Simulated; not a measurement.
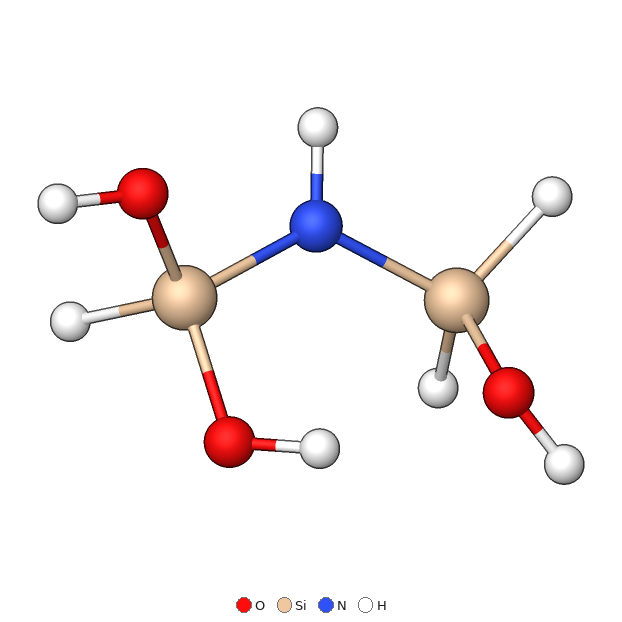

Sticks follow a distance rule. Harmonic vibrations computed with RKS PBE0-D4/def2-TZVP at a stationary point of the same level.

### How many imaginary frequencies does it have?

A minimum: no imaginary frequency, and the lowest mode lies at 54 cm⁻¹.

### List the wavenumbers.

33 modes: 54, 85, 141, 228, 240, 258, 299, 340, 421, 424, 485, 623, 716, 752, 770, 826, 837, 844, 875, 912, 953, 976, 981, 996, 1000, 1194, 2210, 2223, 2244, 3623, 3811, 3910, 3927 cm⁻¹.

The PBE0-D4/def2-TZVP vibrational analysis behind this took 1.7 min of wall time on one NVIDIA H100 GPU, with 2 threads of AMD EPYC 7R13. Shared host and GPU; development build.
